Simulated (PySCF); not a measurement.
**C₃H₁₂O₃SSi₂ ((OMe)3Si-S-SiH3): density, localisation and related maps**

```xyz
21

Si    0.0947    0.3769    0.1961
O    -0.9682    1.5846    0.5312
C    -1.9095    2.1650   -0.3283
O     0.6847   -0.1841    1.6172
C    -0.1007   -0.4313    2.7564
O     1.4091    0.8473   -0.6580
C     1.6122    0.8707   -2.0432
S    -0.9884   -1.1494   -0.8571
Si    0.3742   -2.7610   -0.4125
H    -2.5116    1.4028   -0.8547
H    -1.4266    2.8099   -1.0833
H    -2.5919    2.7897    0.2670
H     0.5698   -0.6920    3.5881
H    -0.7957   -1.2736    2.5916
H    -0.6909    0.4558    3.0384
H     1.0053    0.1076   -2.5614
H     1.3587    1.8596   -2.4619
H     2.6750    0.6732   -2.2510
H     1.7841   -2.3295   -0.6315
H     0.2029   -3.2474    0.9867
H     0.0261   -3.8588   -1.3594
```

Geometry: PBE0-D3(BJ)/def2-SVP.

Method: PBE0/pcSseg-1, SCF density, gas phase, non-relativistic (PySCF).

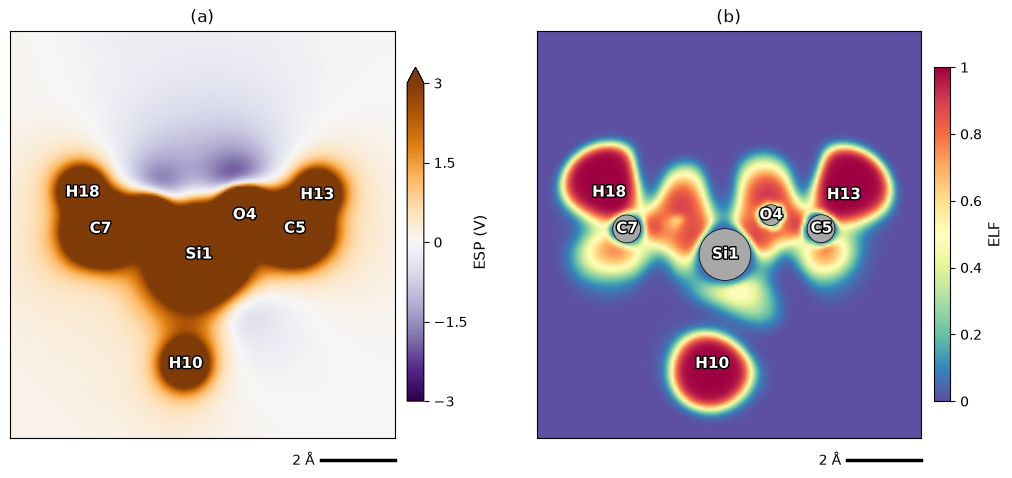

Figure 1. (a) molecular electrostatic potential; (b) ELF on the plane of atoms Si1, O4 and C5. Grey discs cover the atomic cores in the ELF map.

> Describe what can be read from this map.

Atoms in the plane: Si, O, C and H. C–O (1.41 Å): the ELF peaks at about 0.90 between the atoms: a shared but strongly polarised pair. Si–O (1.64 Å): the ELF peaks at about 0.85 between the atoms; a shared but strongly polarised pair. C–H (1.10 Å): the ELF climbs to about 1 towards the hydrogen, as it does in any bond to H: an ordinary covalent bond to hydrogen. The ELF also peaks beside O6 and O4, away from the bonds: lone-pair regions. In this plane, outside the dense part of the molecule, the potential is most negative (−2.0 V) near O4.

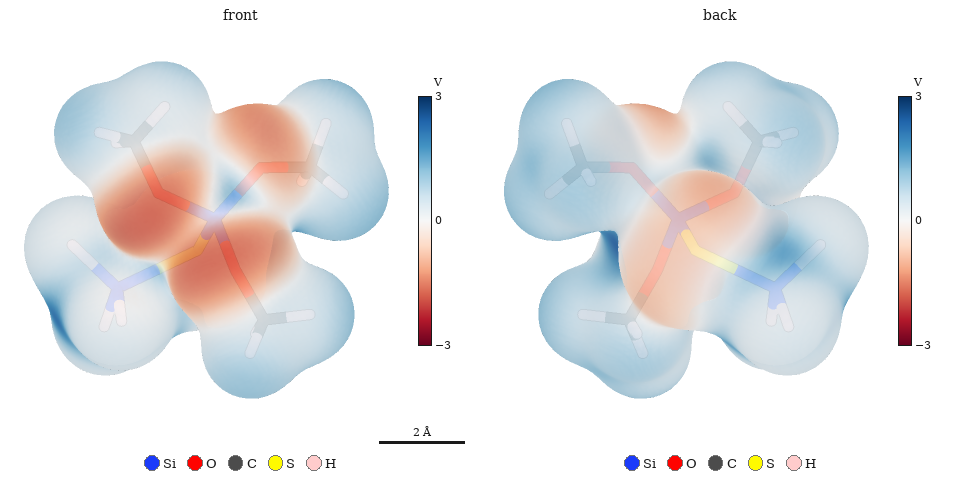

Figure 2. The molecular electrostatic potential painted on the density surface at 0.004 e/bohr³, seen from the front and from behind; the colour scale runs from red (negative) to blue (positive).

> Which sites attract a positive test charge, and which a negative one?

A positive charge is drawn to the negative regions and a negative charge to the positive ones. The most negative region (about −1.7 V) lies over O4 and O6, the most positive (about +2.1 V) over Si1 and Si9.

> What dipole moment does the calculation give?

Its dipole moment is 1.05 D.

The PBE0/pcSseg-1 NMR shielding run behind this (21 atoms in its input) took 32 s of wall time on 2 threads of Intel Xeon 6975P-C, with a peak memory of 2 GiB. The host was shared, so the time is rough.
